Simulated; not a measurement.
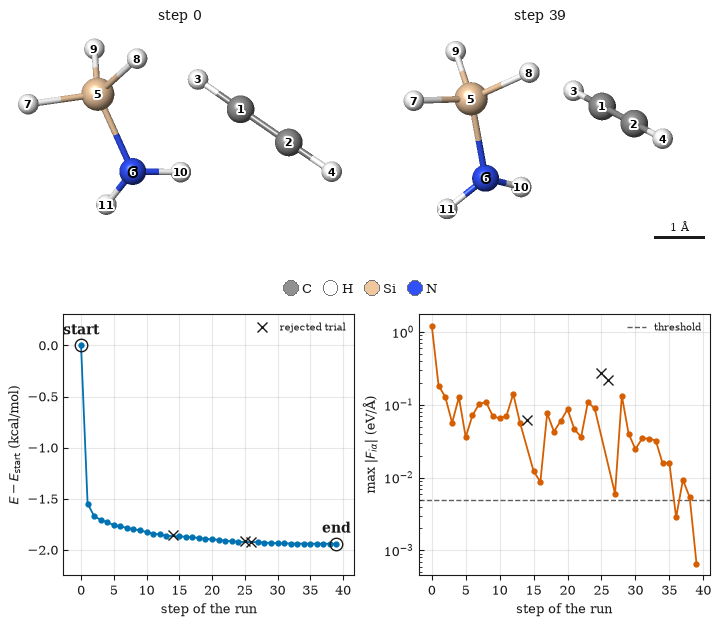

First and last geometry of a relaxation of C$_{2}$H$_{7}$NSi, with the history of the run. Style: ball-and-stick. Shown from a free direction.

The calculation used RKS PBE0-D4/def2-TZVP. Settings: force threshold 0.005 eV/Å; at most 200 steps.

**Did the run converge, and what did it change?**

It converged. After 36 accepted moves (39 points after the start) the energy has fallen by 1.94 kcal/mol. The largest force component goes from 1.2 to 0.00066 eV/Å. The line search rejected the trial steps at points 14, 25, 26 of the run, counted from 0. The forces were under the threshold at step 36 (counted from 0), but the run went on from there. The atom that moves furthest after the best rigid fit is H4 (1.39 Å). By element the largest moves are H 1.39 Å, C 0.66 Å, N 0.32 Å, Si 0.29 Å. Some distances before and after: Si5–N6 1.746 → 1.719 Å, Si5–H9 1.521 → 1.494 Å, C1–C2 1.221 → 1.198 Å, N6–H10 1.026 → 1.008 Å. Bond angles that change, for instance: Si5–N6–H10 116.4° → 118.9°, H10–N6–H11 109.1° → 111.5°.

```json
{"step": "0", "E − E(0), kcal/mol": "0.00", "largest force component, eV/Å": "1.2261", "note": ""}
{"step": "1", "E − E(0), kcal/mol": "-1.55", "largest force component, eV/Å": "0.1842", "note": ""}
{"step": "2", "E − E(0), kcal/mol": "-1.67", "largest force component, eV/Å": "0.1280", "note": ""}
{"step": "3", "E − E(0), kcal/mol": "-1.71", "largest force component, eV/Å": "0.0566", "note": ""}
{"step": "4", "E − E(0), kcal/mol": "-1.73", "largest force component, eV/Å": "0.1276", "note": ""}
{"step": "5", "E − E(0), kcal/mol": "-1.76", "largest force component, eV/Å": "0.0360", "note": ""}
{"step": "6", "E − E(0), kcal/mol": "-1.77", "largest force component, eV/Å": "0.0720", "note": ""}
{"step": "7", "E − E(0), kcal/mol": "-1.78", "largest force component, eV/Å": "0.1034", "note": ""}
{"step": "8", "E − E(0), kcal/mol": "-1.80", "largest force component, eV/Å": "0.1087", "note": ""}
{"step": "9", "E − E(0), kcal/mol": "-1.81", "largest force component, eV/Å": "0.0697", "note": ""}
{"step": "10", "E − E(0), kcal/mol": "-1.82", "largest force component, eV/Å": "0.0654", "note": ""}
{"step": "12", "E − E(0), kcal/mol": "-1.85", "largest force component, eV/Å": "0.1413", "note": ""}
{"step": "13", "E − E(0), kcal/mol": "-1.86", "largest force component, eV/Å": "0.0568", "note": ""}
{"step": "15", "E − E(0), kcal/mol": "-1.87", "largest force component, eV/Å": "0.0123", "note": ""}
{"step": "16", "E − E(0), kcal/mol": "-1.87", "largest force component, eV/Å": "0.0087", "note": ""}
{"step": "18", "E − E(0), kcal/mol": "-1.88", "largest force component, eV/Å": "0.0429", "note": ""}
{"step": "19", "E − E(0), kcal/mol": "-1.89", "largest force component, eV/Å": "0.0599", "note": ""}
{"step": "21", "E − E(0), kcal/mol": "-1.90", "largest force component, eV/Å": "0.0466", "note": ""}
{"step": "22", "E − E(0), kcal/mol": "-1.91", "largest force component, eV/Å": "0.0361", "note": ""}
{"step": "24", "E − E(0), kcal/mol": "-1.92", "largest force component, eV/Å": "0.0893", "note": ""}
{"step": "25", "E − E(0), kcal/mol": "-1.91", "largest force component, eV/Å": "0.2718", "note": "rejected"}
{"step": "27", "E − E(0), kcal/mol": "-1.92", "largest force component, eV/Å": "0.0060", "note": ""}
{"step": "28", "E − E(0), kcal/mol": "-1.93", "largest force component, eV/Å": "0.1333", "note": ""}
{"step": "30", "E − E(0), kcal/mol": "-1.93", "largest force component, eV/Å": "0.0247", "note": ""}
{"step": "31", "E − E(0), kcal/mol": "-1.94", "largest force component, eV/Å": "0.0345", "note": ""}
{"step": "33", "E − E(0), kcal/mol": "-1.94", "largest force component, eV/Å": "0.0323", "note": ""}
{"step": "34", "E − E(0), kcal/mol": "-1.94", "largest force component, eV/Å": "0.0157", "note": ""}
{"step": "36", "E − E(0), kcal/mol": "-1.94", "largest force component, eV/Å": "0.0028", "note": ""}
{"step": "37", "E − E(0), kcal/mol": "-1.94", "largest force component, eV/Å": "0.0094", "note": ""}
{"step": "39", "E − E(0), kcal/mol": "-1.94", "largest force component, eV/Å": "0.0007", "note": ""}
```

Limits of the set-up: the start holds two separate molecules, 2.6 Å apart at their closest, whose relative position is a soft coordinate.

Cost: the PBE0-D4/def2-TZVP relaxation behind this (11 atoms in its input) took 62 s on 4 threads of Arm Neoverse V2. The command was `dft run in.yaml --threads 4 --pin off --events-out ev --progress --plain --max-ram 9574MiB`. The host was shared, and the program was a development build.
